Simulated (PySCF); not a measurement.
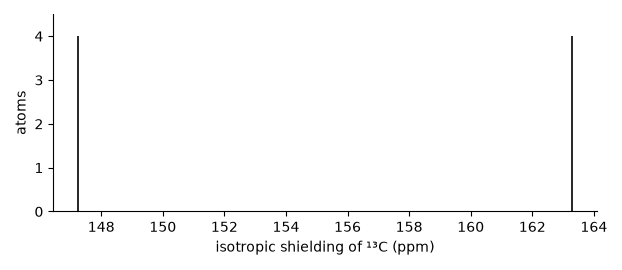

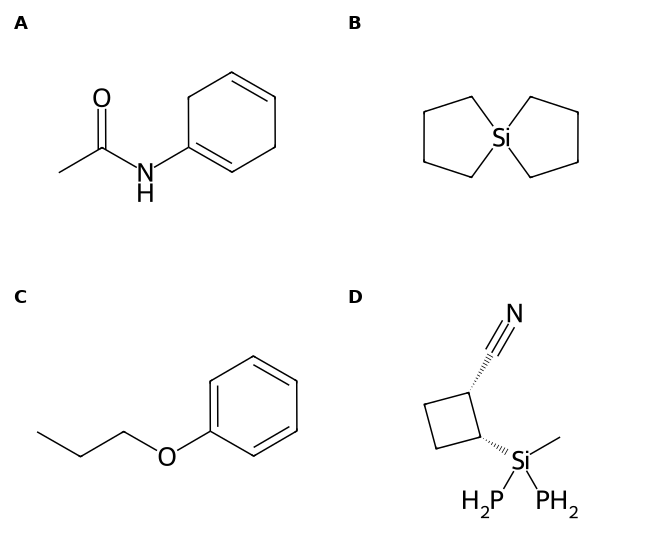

The sticks are computed shieldings of one of the molecules, for one fixed geometry (PBE0-D3(BJ)/def2-SVP) with near-equal lines merged to their mean. Low shielding means a high chemical shift. Method: GIAO PBE/pcSseg-1 NMR shielding, non-relativistic, gas phase (PySCF 2.14.0).

**Which molecule gives this pattern?**

B, `C1CC[Si]2(C1)CCCC2`. Its 8 C atoms give lines at 147.2 (4 atoms), 163.3 (4 atoms) ppm.

Cost: 4 timed runs behind this (PBE/pcSseg-1 NMR shielding; inputs of 21 to 25 atoms) took 63 s to 1.7 min of wall time each, on one thread (processor not recorded).
